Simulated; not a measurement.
## Electronic structure of C₂H₅FOSi (SMILES O=CC(F)[SiH3]) in real space

```csv
atom,x (Å),y (Å),z (Å)
O,-1.6626,0.7332,1.2063
C,-0.4588,0.8647,1.2187
C,0.4887,-0.0441,0.4709
F,1.7979,0.4263,0.6441
Si,0.4045,-1.8579,1.1147
H,0.0500,1.6618,1.8048
H,0.2426,-0.0118,-0.5993
H,0.6293,-1.8418,2.5813
H,-0.9219,-2.4406,0.7989
H,1.4841,-2.6261,0.4468
```

These are results of RKS B3LYP/6-31G*, not measurements.

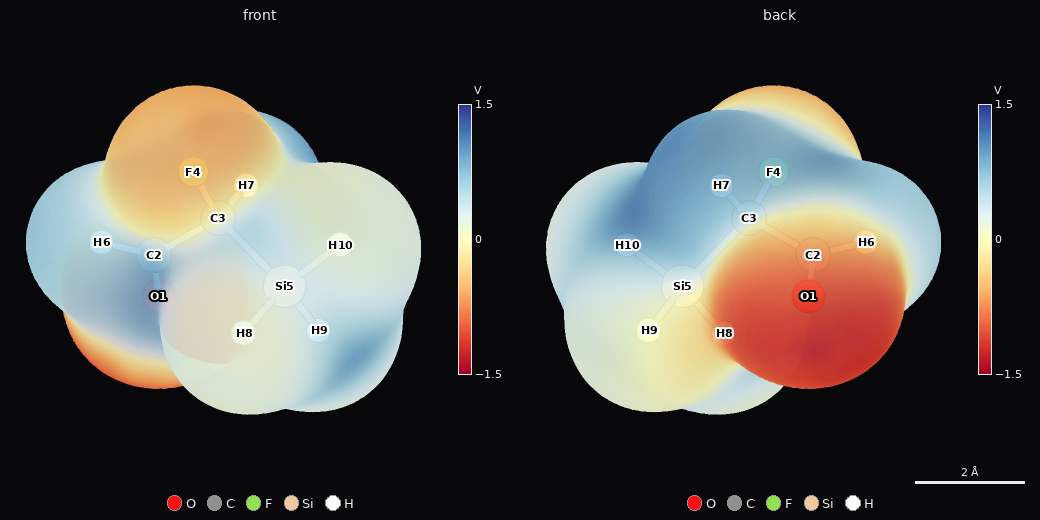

Figure 1. The electrostatic potential painted on the density surface at 0.001 e/bohr³, seen from the front and from behind; the colour scale runs from red (negative) to blue (positive).

Question: Describe the electrostatic potential map.

Answer: The most negative region (about −1.3 V) lies over O1, the most positive (about +1.1 V) over Si5 and H7. O1 is a likely acceptor of a hydrogen bond.

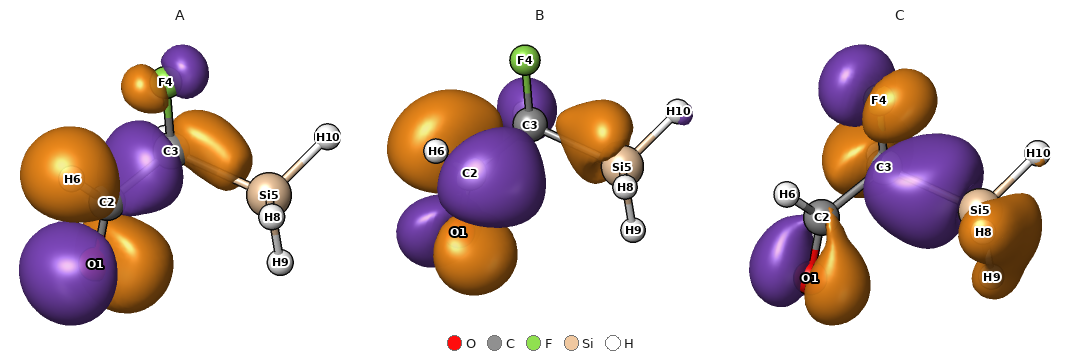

Figure 2. Three frontier orbitals at ±0.1 Å⁻³ᐟ² (orange and purple are the two phases), in no order.

Question: Order the three orbitals by energy and name them.

Answer: C is the HOMO−1 (−8.67 eV). Its weight (Hirshfeld) is mainly on F4 (about 30 %), C3 (about 25 %), Si5 (about 15 %), O1 (about 15 %) and H7 (about 5 %). A is the HOMO (−7.32 eV). It lies mainly on O1 (about 55 %), C2 (about 15 %), C3 (about 10 %) and H6 (about 10 %). B is the LUMO (−1.17 eV). By Hirshfeld shares it lies mainly on C2 (about 45 %), O1 (about 30 %) and Si5 (about 5 %); π-antibonding (π*) across C2–O1.

Question: What is the HOMO–LUMO gap?

Answer: 6.15 eV between the orbital energies.

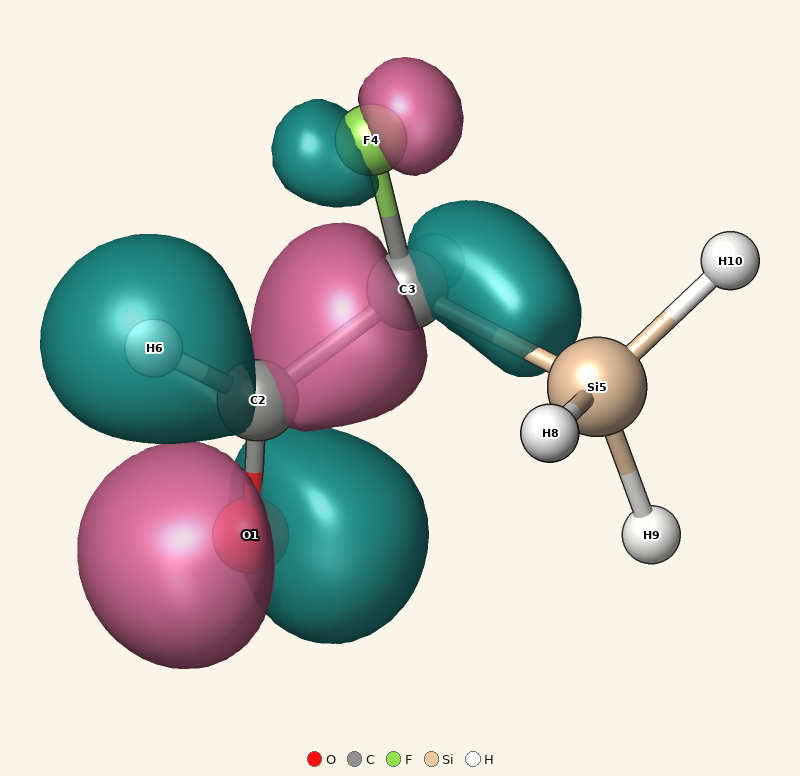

Figure 3. One frontier orbital at ±0.1 Å⁻³ᐟ² (teal and pink are the two phases), seen at a tilt.

Question: Which orbital is it: HOMO or LUMO?

Answer: The HOMO, at −7.32 eV. By Hirshfeld shares it lies mainly on O1 (about 55 %), C2 (about 15 %), C3 (about 10 %) and H6 (about 10 %).

Cost: the B3LYP/6-31G* relaxation behind this (10 atoms in its input) took 5 min (wall time) on one thread (processor not recorded). The command was `dft run input.yaml --threads 1 --pin off --max-ram 2048MiB --backend cpu --events-out ev --progress --plain --runs-dir out`. The program was a development build.
